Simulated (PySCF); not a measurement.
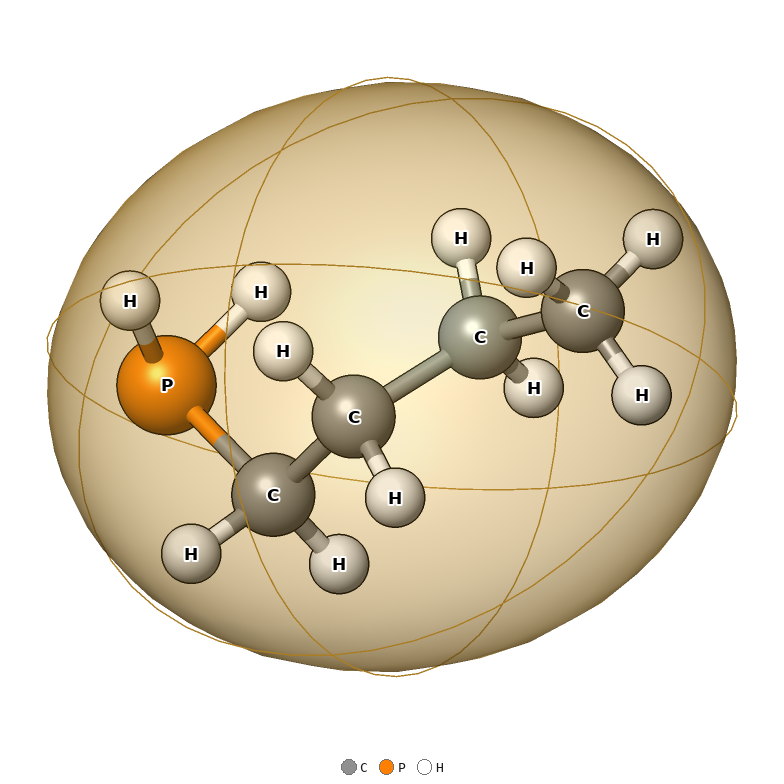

The ellipsoid shows the static dipole polarisability: its half-axes are proportional to the principal values. Geometry: a distorted geometry made from a computed GFN2-xTB structure, not a minimum. Level of theory: ωB97X-D/def2-SVPD (PySCF 2.14.0).

Question. Give the principal values, the mean and the anisotropy.

Answer. Principal values 65.8, 71.1, 89.3 bohr³; mean 75.4 bohr³ (11.17 Å³); anisotropy 21.3 bohr³, so the longest axis is 1.36 times the shortest.

Time and hardware: the TDDFT wB97X-D/def2-SVPD run behind this (16 atoms in its input) took 24 s (wall time) on one thread of Arm Neoverse V2, with a peak memory of 0.81 GiB. The host was shared with other jobs, which can slow a run.
